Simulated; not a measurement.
**YRuC4N4: a trial structure relaxed**

Where does this trial cell of YRuC4N4 go when cell and atoms are let free?

Program: an electronic-structure code. Level of theory: DFT PBE, scalar-relativistic, plane waves, PAW. These are calculated values, not measurements.

## Step 1: The structure to begin with

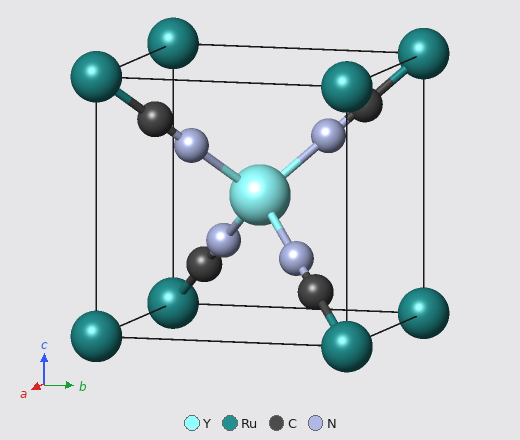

Start, viewed slightly off an axis; yttrium light teal, ruthenium teal, carbon dark grey, nitrogen light blue. Atoms on the faces are drawn again on the opposite ones.

Structure file:

```
Y Ru C N
1.0
     6.09220    0.00000    0.00000
     0.00000    6.09220    0.00000
     0.00000    0.00000    6.09220
Y Ru C N
1 1 4 4
Direct
  0.50000 0.50000 0.50000
  0.00000 0.00000 0.00000
  0.17968 0.17968 0.17968
  0.17968 0.82032 0.82032
  0.82032 0.17968 0.82032
  0.82032 0.82032 0.17968
  0.29056 0.29056 0.29056
  0.29056 0.70944 0.70944
  0.70944 0.29056 0.70944
  0.70944 0.70944 0.29056
```

Recipe of the guess: two interpenetrating cyanide-bridged diamond nets (P-43m, No. 215). Lengths come from tabulated atomic sizes and are only a guess.

## Step 2: The guess as it stands, on a coarse mesh

File input.yaml:

```yaml
crystal:
  lattice:
    - [6.09220004, 0.0, 0.0]
    - [0.0, 6.09220004, 0.0]
    - [0.0, 0.0, 6.09220004]
  atoms:
    - { symbol: "Y", position: [0.5, 0.5, 0.5] }
    - { symbol: Ru, position: [0.0, 0.0, 0.0], spin: 1.0 }
    - { symbol: C, position: [0.17968158, 0.17968158, 0.17968158] }
    - { symbol: C, position: [0.17968158, 0.82031842, 0.82031842] }
    - { symbol: C, position: [0.82031842, 0.17968158, 0.82031842] }
    - { symbol: C, position: [0.82031842, 0.82031842, 0.17968158] }
    - { symbol: "N", position: [0.29056103, 0.29056103, 0.29056103] }
    - { symbol: "N", position: [0.29056103, 0.70943897, 0.70943897] }
    - { symbol: "N", position: [0.70943897, 0.29056103, 0.70943897] }
    - { symbol: "N", position: [0.70943897, 0.70943897, 0.29056103] }
basis:
  ecutwfc: 420
kpoints:
  mp_grid: { grid: [4, 4, 4] }
hamiltonian:
  xc: pbe
scf:
  occupations: { method: gaussian, width: 0.1 }
  lower_state_search: "off"
output:
  forces: true
  stress: true
  eigenvalues: true
  populations: true
magnetization:
  spin_polarized: true
```

The run is started by

```bash
$ dft run input.yaml --threads 1 --pin off --max-ram 2560MiB --backend cpu --events-out ev --progress --plain --runs-dir out
```

The log of the run (excerpt; [...] marks lines left out):

```text
[...]
SCF converged after 17 iterations
Magnetization: 2.9988 μB (32.9994 up, 30.0006 down)
Absolute magnetization: 3.0301 μB (∫|ρ↑−ρ↓|, with the PAW one-centre terms)
Spin contamination: 0.0039 ħ² per cell (⟨S²⟩ above its minimum at these occupations)
[...]
Free energy (F): -12266.007201 eV
[...]
E sigma→0 (E₀):  -12266.007064 eV
Entropy (-TS):   -0.000273 eV (-0.027 meV/atom)
Fermi energy:    2.380425 eV
[...]
--- Forces (eV/Å), atoms counted from 1 ---
  atom   1  Y     -0.00000000     0.00000000     0.00000000
  atom   2  Ru     0.00000000     0.00000000     0.00000000
  atom   3  C     -0.52529463    -0.52529463    -0.52529463
  atom   4  C     -0.52529463     0.52529463     0.52529463
  atom   5  C      0.52529463    -0.52529463     0.52529463
  atom   6  C      0.52529463     0.52529463    -0.52529463
  atom   7  N      1.08091099     1.08091099     1.08091099
  atom   8  N      1.08091099    -1.08091099    -1.08091099
[...]
--- Stress (GPa, compression-positive) ---
        5.653601      -0.000000       0.000000
        0.000000       5.653601       0.000000
       -0.000000       0.000000       5.653601
  P = ⅓ Tr σ = 5.6536 GPa (56.536 kbar)
--- Band table (eV; the first three rows and the last of 20) ---
[...]
--- Löwdin populations: 10 sites ---
  site symbol       q [e]    m [muB]
     0      Y      9.7263     0.1423
     1     Ru     15.2971     1.1615
     2      C      4.0423     0.2123
     3      C      4.0423     0.2123
     4      C      4.0423     0.2123
     5      C      4.0423     0.2123
     6      N      5.3051     0.1727
     7      N      5.3051     0.1727
     8      N      5.3051     0.1727
     9      N      5.3051     0.1727
  spilling = 0.009319 (of n_electrons = 63.000000)
```

It took 21 s on 1 thread of Intel Xeon at 2.80GHz (Skylake/Cascade Lake), shared host; peak memory 0.57 GiB.

By site:

```csv
atom,moment in the atom's sphere (μB),Löwdin electrons
Y1,0.03,9.73
Ru2,0.70,15.30
C3,0.02,4.04
C4,0.02,4.04
C5,0.02,4.04
C6,0.02,4.04
N7,0.07,5.31
N8,0.07,5.31
N9,0.07,5.31
N10,0.07,5.31
```

The Löwdin counts miss 0.59 of the 63 electrons, which the atomic orbitals do not span, so they are no charges.

Read-out: pressure 5.7 GPa, largest force 1.87 eV/Å, gap on this mesh 0.38 eV. A guess like this is first relaxed loosely on the coarse mesh.

## Step 3: Coarse relaxation

Edit input.yaml of step 2 so:

```diff
@@ -32 +32,6 @@
   spin_polarized: true
+relax:
+  adjacent_minimum: "off"
+  f_tol: 0.04
+  max_steps: 70
+  cell: { stress_tol: 0.4 }
```

The run is started by

```bash
$ dft run input.yaml --threads 1 --pin off --max-ram 2560MiB --backend cpu --events-out ev --progress --plain --runs-dir out
```

The log of the run:

```text
Warning: RAYON_NUM_THREADS=1 ignored (pool sized by the plan → 1); use --threads N
Engine: dft, x86_64-unknown-linux-gnu
Pseudopotentials: kind: paw
Pseudopotential: Y, paw, valence charge 11, recommended cutoff 420 eV (normal), Y.paw
Pseudopotential: Ru, paw, valence charge 16, recommended cutoff 420 eV (normal), Ru.paw
Pseudopotential: C, paw, valence charge 4, recommended cutoff 420 eV (normal), C.paw
Pseudopotential: N, paw, valence charge 5, recommended cutoff 420 eV (normal), N.paw
Functional definition: PBE
  parameter kappa = 0.804
  parameter beta = 0.06672455060314922
  exchange = pbe_x(kappa = kappa, mu = beta*pi^2/3)
  correlation = pbe_c(beta = beta)
Crystal: 10 atoms, lattice volume = 226.111 Å³
Basis set: ecut = 420 eV, 4385 PW (Γ), exchange–correlation on 90×90×90 points (8 copies of the dense FFT grid, shifted against one another)
Bands: 42, of which v1, the nominal top of the filled ones, is band 32 counted from 1 (31 counted from 0)
Symmetry: 24 space group operations
Space group: P-43m (ITA 215), of the structure as read, at distance tolerance 6.1e-5 Å
Magnetic group: BNS 215.70 (UNI 1572), of the structure as read, at distance tolerance 6.1e-5 Å
k-points: 10 of 64 (time reversal used)
Non-local potential: Y, projectors of the file, l = 0: 3, l = 1: 2, l = 2: 2, l = 3: 1
Non-local potential: Ru, projectors of the file, l = 0: 3, l = 1: 2, l = 2: 2, l = 3: 1
Non-local potential: C, projectors of the file, l = 0: 2, l = 1: 2, l = 2: 1
Non-local potential: N, projectors of the file, l = 0: 2, l = 1: 2, l = 2: 1
PAW form: soft (Blöchl's): semilocal exchange-correlation on the pseudo side does not see the compensation charge
PAW one-centre angular grid: Y, 590 points (default); XC on 64 Gauss nodes
PAW one-centre angular grid: Ru, 590 points (default); XC on 64 Gauss nodes
PAW one-centre angular grid: C, 110 points (default); XC on 64 Gauss nodes
PAW one-centre angular grid: N, 110 points (default); XC on 64 Gauss nodes
Initial density: superposition of atomic densities (chi_scale 0.1, normalization cell, long waves kept (reshape's long-wave potential 0.03 eV rms))
Starting moments: Σ|m| = 1 μB on 1 of 10 sites
Initial wavefunctions: pseudopotential atomic-orbital guess
Functional: x = pbe(κ = 0.804, μ = 0.2195149727645171), c = pbe(β = 0.06672455060314922)
SCF iter   1: F=—  HF=-12271.432298 eV  |F-HF|=—  |Δ(HF+E_count)|=         —  Δρ=4.99e-2 (↑4.99e-2 ↓4.49e-2)  dr2=2.01e1  dr2_m=1.41e-1  M=1.758 μB ∫|m|=1.758 μB  β_m=0.30  ethr=3.10e-3  ⟨swp⟩=5.3  Hψ=3295  notcnv=0
preconditioner: auto → none  [metal: Δε(μ)=0.033 eV  Ē_g=8.541 eV  σ=0.100 eV  W_gap=0.18  n_scr=32 (ndim 8)  ℏωp=15.4 eV  f_vac=0.153  D(μ)=11.94/eV (n_scr^D=92)  sad-step TF]
SCF iter   2: F=—  HF=-12268.221052 eV  |F-HF|=—  |Δ(HF+E_count)|=    3.21e0  Δρ=2.96e-2 (↑2.96e-2 ↓2.91e-2)  dr2=6.69e0  dr2_m=1.02e-1  M=2.321 μB ∫|m|=2.321 μB  β_m=1.00  ethr=3.10e-3  ⟨swp⟩=2.5  Hψ=1632  notcnv=0  defer=73
preconditioner: auto → Kerker (q_TF=auto, 2.205 Å⁻¹)  [metal: Δε(μ)=0.020 eV  Ē_g=8.361 eV  σ=0.100 eV  W_gap=0.11  n_scr=32 (ndim 8)  ℏωp=15.4 eV  f_vac=0.139  D(μ)=9.39/eV (n_scr^D=80)]
spin=Collinear: Kerker preconditioning applied to the charge; magnetization (m = ρ↑ − ρ↓) channel mixes plain (no charge-response kernel on spin).
SCF iter   3: F=—  HF=-12266.716620 eV  |F-HF|=—  |Δ(HF+E_count)|=    1.50e0  Δρ=1.58e-2 (↑1.58e-2 ↓1.51e-2)  dr2=2.42e0  dr2_m=3.28e-2  M=2.948 μB ∫|m|=2.954 μB  β_m=1.00  ethr=3.10e-3  ⟨swp⟩=2.0  Hψ=1606  notcnv=0  defer=74
SCF iter   4: F=—  HF=-12265.951874 eV  |F-HF|=—  |Δ(HF+E_count)|=   7.65e-1  Δρ=5.81e-3 (↑5.81e-3 ↓5.36e-3)  dr2=4.18e-1  dr2_m=2.33e-3  M=2.993 μB ∫|m|=3.010 μB  β_m=0.30  ethr=3.10e-3  ⟨swp⟩=2.2  Hψ=1377  notcnv=0  defer=74
SCF iter   5: F=—  HF=-12265.934878 eV  |F-HF|=—  |Δ(HF+E_count)|=   1.70e-2  Δρ=3.52e-3 (↑3.52e-3 ↓2.81e-3)  dr2=1.50e-1  dr2_m=1.49e-3  M=2.997 μB ∫|m|=3.016 μB  β_m=1.00  ethr=6.63e-4  ⟨swp⟩=2.2  Hψ=1134  notcnv=0  defer=72
SCF iter   6: F=—  HF=-12265.958574 eV  |F-HF|=—  |Δ(HF+E_count)|=   2.37e-2  Δρ=2.15e-3 (↑2.15e-3 ↓1.85e-3)  dr2=3.47e-2  dr2_m=3.15e-4  M=2.998 μB ∫|m|=3.022 μB  β_m=1.00  ethr=2.38e-4  ⟨swp⟩=2.9  Hψ=1294  notcnv=0  defer=72
SCF iter   7: F=—  HF=-12265.983236 eV  |F-HF|=—  |Δ(HF+E_count)|=   2.47e-2  Δρ=1.37e-3 (↑1.37e-3 ↓1.26e-3)  dr2=1.51e-2  dr2_m=8.65e-5  M=2.999 μB ∫|m|=3.025 μB  β_m=1.00  ethr=5.51e-5  ⟨swp⟩=2.3  Hψ=952  notcnv=0  defer=72
SCF iter   8: F=—  HF=-12266.004051 eV  |F-HF|=—  |Δ(HF+E_count)|=   2.08e-2  Δρ=4.18e-4 (↑4.18e-4 ↓3.83e-4)  dr2=7.98e-4  dr2_m=1.44e-5  M=2.999 μB ∫|m|=3.027 μB  β_m=0.30  ethr=2.39e-5  ⟨swp⟩=2.0  Hψ=1287  notcnv=0  defer=72
SCF iter   9: F=—  HF=-12266.005432 eV  |F-HF|=—  |Δ(HF+E_count)|=   1.38e-3  Δρ=3.07e-4 (↑3.07e-4 ↓2.63e-4)  dr2=4.05e-4  dr2_m=1.01e-5  M=2.999 μB ∫|m|=3.027 μB  β_m=0.30  ethr=1.27e-6  ⟨swp⟩=2.1  Hψ=1154  notcnv=0  defer=72
SCF iter  10: F=—  HF=-12266.006930 eV  |F-HF|=—  |Δ(HF+E_count)|=   1.50e-3  Δρ=8.08e-5 (↑8.08e-5 ↓6.87e-5)  dr2=3.09e-5  dr2_m=5.82e-6  M=2.999 μB ∫|m|=3.028 μB  β_m=0.30  ethr=6.43e-7  ⟨swp⟩=2.0  Hψ=1245  notcnv=0  defer=72
SCF iter  11: F=—  HF=-12266.007015 eV  |F-HF|=—  |Δ(HF+E_count)|=   8.48e-5  Δρ=6.57e-5 (↑6.57e-5 ↓5.58e-5)  dr2=1.44e-5  dr2_m=4.53e-6  M=2.999 μB ∫|m|=3.028 μB  β_m=0.30  ethr=4.90e-8  ⟨swp⟩=2.5  Hψ=1384  notcnv=0  defer=75
Mixer restart at iter 11: flushing history
spin-set hold released at iteration 11 (site moments contracting): the magnetisation degrees of freedom join the quasi-Newton model from the next iteration; the mixer history was flushed
SCF iter  12: F=—  HF=-12266.007096 eV  |F-HF|=—  |Δ(HF+E_count)|=   8.12e-5  Δρ=5.35e-5 (↑5.35e-5 ↓4.68e-5)  dr2=1.05e-5  dr2_m=3.32e-6  M=2.999 μB ∫|m|=3.028 μB  β_m=0.65  ethr=2.29e-8  ⟨swp⟩=2.2  Hψ=1351  notcnv=0  defer=75
SCF iter  13: F=—  HF=-12266.007198 eV  |F-HF|=—  |Δ(HF+E_count)|=   1.02e-4  Δρ=2.10e-5 (↑2.10e-5 ↓1.69e-5)  dr2=2.75e-6  dr2_m=4.65e-7  M=2.999 μB ∫|m|=3.029 μB  β_m=0.82  ethr=1.67e-8  ⟨swp⟩=2.0  Hψ=1400  notcnv=0  defer=75
SCF iter  14: F=—  HF=-12266.007200 eV  |F-HF|=—  |Δ(HF+E_count)|=   2.07e-6  Δρ=1.30e-5 (↑1.30e-5 ↓1.29e-5)  dr2=2.87e-6  dr2_m=7.41e-8  M=2.999 μB ∫|m|=3.029 μB  β_m=0.83  ethr=4.36e-9  ⟨swp⟩=2.0  Hψ=1142  notcnv=0  defer=75
SCF iter  15: F=—  HF=-12266.007201 eV  |F-HF|=—  |Δ(HF+E_count)|=   6.33e-7  Δρ=2.88e-6 (↑2.88e-6 ↓2.83e-6)  dr2=1.47e-7  dr2_m=6.90e-9  M=2.999 μB ∫|m|=3.030 μB  β_m=0.91  ethr=4.36e-9  ⟨swp⟩=2.0  Hψ=1043  notcnv=0  defer=75
iter 16 did not close the SCF: its close was put off for a magnetic moment that had not settled (scf_convergence_deferred on its scf_iter line)
SCF iter  16: F=-12266.007201 eV  HF=-12266.007201 eV  |F-HF|=5.07e-9  |Δ(HF+E_count)|=   1.03e-7  Δρ=2.70e-6 (↑1.56e-6 ↓2.70e-6)  dr2=3.27e-8  dr2_m=6.28e-9  M=2.999 μB ∫|m|=3.030 μB  β_m=0.96  ethr=1.59e-10  ⟨swp⟩=12.4  Hψ=3743  notcnv=0
SCF iter  17: F=-12266.007201 eV  HF=-12266.007201 eV  |F-HF|=1.76e-8  |Δ(HF+E_count)|=   2.29e-8  Δρ=1.90e-6 (↑1.90e-6 ↓1.08e-6)  dr2=2.53e-8  dr2_m=4.02e-10  M=2.999 μB ∫|m|=3.029 μB  ethr=5.19e-11  ⟨swp⟩=2.0  Hψ=2627  notcnv=0
SCF 1 converged in 17 iterations: F = -12266.007201 eV  dr2 = 2.53e-8
relax step   1: F+E_penalty+E_count = -12266.00720071 eV  Δ(F+E_penalty+E_count) = +0.000e0 eV  max|allowed force component| = 1.081e0 eV/Å  Δτ_max = 0.0000 Å  P = +5.654 GPa  Ω = 226.111 Å³  (17 SCF iters, dr2 threshold 1.00e-7 eV, accepted)
[... 17 lines left out ...]
relax step   2: F+E_penalty+E_count = -12266.23197846 eV  Δ(F+E_penalty+E_count) = -2.248e-1 eV  max|allowed force component| = 2.275e-1 eV/Å  Δτ_max = 0.0070 Å  P = +0.577 GPa  Ω = 238.271 Å³  energy of the carried Pulay correction = -1.914e-2 eV  (8 SCF iters, dr2 threshold 1.00e-6 eV, accepted)
[... 14 lines left out ...]
relax step   3: F+E_penalty+E_count = -12266.25330938 eV  Δ(F+E_penalty+E_count) = -2.133e-2 eV  max|allowed force component| = 1.095e-1 eV/Å  Δτ_max = 0.0173 Å  P = +0.099 GPa  Ω = 239.654 Å³  energy of the carried Pulay correction = -2.126e-2 eV  (8 SCF iters, dr2 threshold 1.00e-6 eV, accepted)
[... 13 lines left out ...]
relax step   4: F+E_penalty+E_count = -12266.25344955 eV  Δ(F+E_penalty+E_count) = -1.402e-4 eV  max|allowed force component| = 1.967e-2 eV/Å  Δτ_max = 0.0028 Å  P = -0.002 GPa  Ω = 240.492 Å³  energy of the carried Pulay correction = -2.253e-2 eV  (7 SCF iters, dr2 threshold 7.50e-7 eV, accepted)
[... 11 lines left out ...]
relax step   5: F+E_penalty+E_count = -12266.28324022 eV  Δ(F+E_penalty+E_count) = -2.979e-2 eV  max|allowed force component| = 2.155e-2 eV/Å  Δτ_max = 0.0000 Å  P = +0.176 GPa  Ω = 240.492 Å³  stress off target by 1.76e-1 GPa  SCF on the basis re-selected at this cell (its energy is not comparable with the rows above)  (6 SCF iters)
basis re-selected at this cell: Δ(F+E_penalty+E_count) = -2.979e-2 eV, ΔP = +0.178 GPa vs the last step (what re-selecting the basis moved, of the pressure what is left beyond the Pulay correction that the steps carried, after the strain that the cell walked since its last selection, with what the two solves' SCF thresholds leave and, on support functions, any second-order correction that the steps lacked; it is no measure of the basis error at this ecutwfc). This SCF's stress stands 1.76e-1 GPa from its target on what of the cell is left free (relax.cell.stress_tol is 4.00e-1 GPa) and its largest allowed force component is 2.15e-2 eV/Å (relax.f_tol is 4.00e-2 eV/Å): within both
SCF converged after 6 iterations
Magnetization: 2.9999 μB (33.0000 up, 30.0000 down)
Absolute magnetization: 3.0289 μB (∫|ρ↑−ρ↓|, with the PAW one-centre terms)
Spin contamination: 0.0051 ħ² per cell (⟨S²⟩ above its minimum at these occupations)
Per-site moments (μB) at R_I (Å): [(0.027087746503022852, 0.9214831827451231), (0.8705569212917658, 0.8097327695496983), (0.017326105155848977, 0.49032841548339184), (0.017326105155848974, 0.49032841548339223), (0.017326105155849, 0.49032841548339223), (0.017326105155849005, 0.49032841548339223), (0.05830199766422216, 0.49032841548339184), (0.05830199766422224, 0.49032841548339223), (0.05830199766422222, 0.49032841548339223), (0.05830199766422222, 0.49032841548339223)]
Free energy (F): -12266.283240 eV
Harris-Foulkes:  -12266.283240 eV  (|F-HF|=7.46e-9)
Internal energy: -12266.283221 eV  (E = F + TS)
E sigma→0 (E₀):  -12266.283231 eV
Entropy (-TS):   -0.000019 eV (-0.002 meV/atom)
Fermi energy:    1.932403 eV
--- Per-component energies (eV) ---
  E_band       = -833.500194
  E_kinetic    = 1672.269316
  E_local      = -6656.453485  (includes V_loc(G=0)·N_el)
  E_nonlocal   = 693.432672
  E_hartree    = 2398.596545
  E_xc         = -782.972892
  E_vxc        = -962.474403  (∫ρ·V_xc dr)
  E_paw        = -7191.981250  (= ΣΔE_a)
  E_vpaw       = -377.468121  (= ΣTr[D̂ρ^β])
  E_aug_tail   = 0.000270  (compensation charges beyond the density's cutoff)
  E_ewald      = -2399.174397
  E_smearing   = -0.000019  (= −TS)
  E_closure    = 0.000000  (closes the sum)
  Σ components = -12266.283240   (vs F -12266.283240, Δ=0.00e0)
--- Forces (eV/Å), atoms counted from 1 ---
  atom   1  Y      0.00000000    -0.00000000    -0.00000000
  atom   2  Ru    -0.00000000     0.00000000     0.00000000
  atom   3  C      0.02154786     0.02154786     0.02154786
  atom   4  C      0.02154786    -0.02154786    -0.02154786
  atom   5  C     -0.02154786     0.02154786    -0.02154786
  atom   6  C     -0.02154786    -0.02154786     0.02154786
  atom   7  N     -0.01911938    -0.01911938    -0.01911938
  atom   8  N     -0.01911938     0.01911938     0.01911938
  atom   9  N      0.01911938    -0.01911938     0.01911938
  atom  10  N      0.01911938     0.01911938    -0.01911938
  max |Σ_I F_I| component: 1.39e-17 eV/Å
--- Stress (GPa, compression-positive) ---
        0.176427       0.000000      -0.000000
        0.000000       0.176427      -0.000000
       -0.000000      -0.000000       0.176427
  P = ⅓ Tr σ = 0.1764 GPa (1.764 kbar)
--- Band table (eV; the first three rows and the last of 20) ---
  k-point 0 ↑: bands = ["-71.3995", "-41.4539", "-41.4539", "-41.4539", "-41.0234", "-21.1570", "-21.1570", "-21.1570", "-16.1731", "-16.0464", "-16.0464", "-16.0464", "-6.3882", "-5.8003", "-5.8003", "-5.8003", "-4.0045", "-3.6292", "-3.6292", "-3.6292", "-3.2177", "-3.2177", "-2.4844", "-2.4844", "-2.4844", "-2.2778", "-2.2778", "-2.2778", "-0.0916", "-0.0916", "1.5003", "1.5003", "1.5003", "4.4241", "4.4241", "4.9038", "4.9038", "4.9038", "5.6221", "6.0490", "6.0490", "6.0490"]
[... 3 lines left out ...]
--- Relaxed structure (4 steps of the walk, 4 accepted, 1 SCFs on fresh bases) ---
  F+E_penalty+E_count = -12266.28324022 eV   max|allowed force component| = 2.155e-2 eV/Å   (the final SCF, on the basis selected at the relaxed cell)
  cell:  # Å, volume = 240.4923 Å³
    - [6.218711460622781, 2.246918268451775e-34, -4.49383653690355e-33]
    - [2.246918268451775e-34, 6.218711460622781, 3.209883240645386e-35]
    - [-4.6222318665293654e-33, 6.41976648129078e-35, 6.218711460622781]
  atoms:
    - { symbol: Y, position: [0.49999999999999994, 0.49999999999999994, 0.49999999999999994] }
    - { symbol: Ru, position: [2.019909815323559e-19, 3.4258382330377046e-20, -8.008453012296024e-21] }
    - { symbol: C, position: [0.18224546430272726, 0.18224546430272726, 0.18224546430272726] }
    - { symbol: C, position: [0.18224546430272726, 0.8177545356972727, 0.8177545356972727] }
    - { symbol: C, position: [0.8177545356972727, 0.18224546430272726, 0.8177545356972727] }
    - { symbol: C, position: [0.8177545356972727, 0.8177545356972727, 0.18224546430272726] }
    - { symbol: N, position: [0.2926030206484899, 0.2926030206484899, 0.2926030206484899] }
    - { symbol: N, position: [0.2926030206484899, 0.7073969793515099, 0.7073969793515099] }
    - { symbol: N, position: [0.7073969793515099, 0.2926030206484899, 0.7073969793515099] }
    - { symbol: N, position: [0.7073969793515099, 0.7073969793515099, 0.2926030206484899] }
--- Löwdin populations: 10 sites ---
  site symbol       q [e]    m [muB]
     0      Y      9.6986     0.1235
     1     Ru     15.3000     1.3657
     2      C      4.0465     0.1931
     3      C      4.0465     0.1931
     4      C      4.0465     0.1931
     5      C      4.0465     0.1931
     6      N      5.3115     0.1479
     7      N      5.3115     0.1479
     8      N      5.3115     0.1479
     9      N      5.3115     0.1479
  spilling = 0.009039 (of n_electrons = 63.000000)
```

It took 72 s on 1 thread of Intel Xeon at 2.80GHz (Skylake/Cascade Lake), shared host; peak memory 0.61 GiB.

The steps of the relaxation:

```
step  energy from step 1 (eV/cell)  largest force component (eV/Å)  pressure (GPa)  volume (Å³)
   1                        0.0000                          1.0809            5.65       226.11
   2                       -0.2248                          0.2275            0.58       238.27
   3                       -0.2461                          0.1095            0.10       239.65
   4                       -0.2462                          0.0197            0.00       240.49
   5                       -0.2760                          0.0215            0.18       240.49
```

Step 1 is the start. Step 5 repeats the geometry before it on a plane-wave basis chosen anew for that cell, so its energy need not be comparable with the rows above.

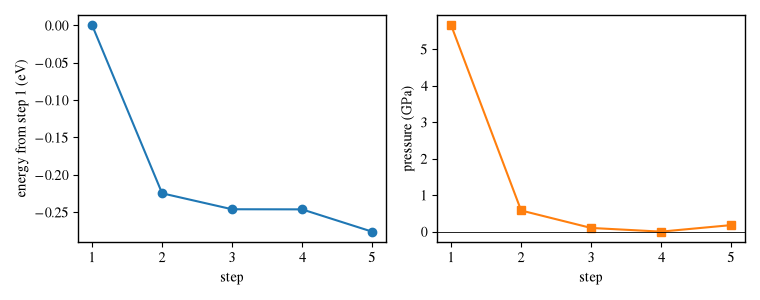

Energy and pressure along the relaxation.

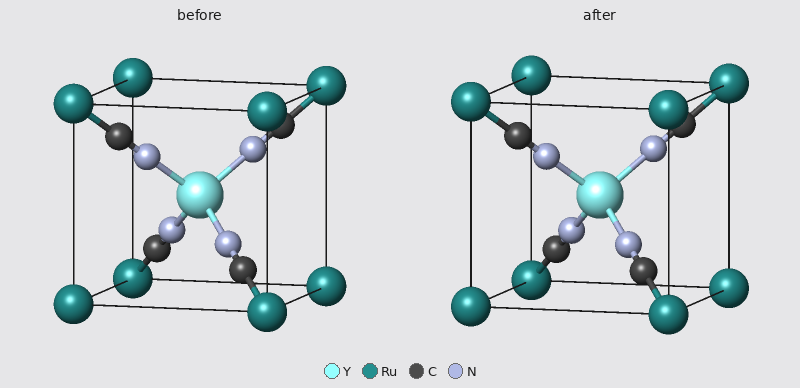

Before and after, at one scale.

|  | before | after | change |
| --- | --- | --- | --- |
| a (Å) | 6.092 | 6.219 | +2.1 % |
| b (Å) | 6.092 | 6.219 | +2.1 % |
| c (Å) | 6.092 | 6.219 | +2.1 % |
| volume (Å³/atom) | 22.61 | 24.05 | +6.4 % |
| shortest distance (Å) | 1.170 | 1.189 | +1.6 % |
| space group (0.01 Å) | P-43m | P-43m | same |

The run keeps the 24 symmetry operations of the start, so it could not have lowered the symmetry.

By site:

```csv
atom,moment in the atom's sphere (μB),Löwdin electrons
Y1,0.03,9.70
Ru2,0.87,15.30
C3,0.02,4.05
C4,0.02,4.05
C5,0.02,4.05
C6,0.02,4.05
N7,0.06,5.31
N8,0.06,5.31
N9,0.06,5.31
N10,0.06,5.31
```

The Löwdin counts miss 0.57 of the 63 electrons, which the atomic orbitals do not span, so they are no charges.

(Continued in part 2 of 2.)
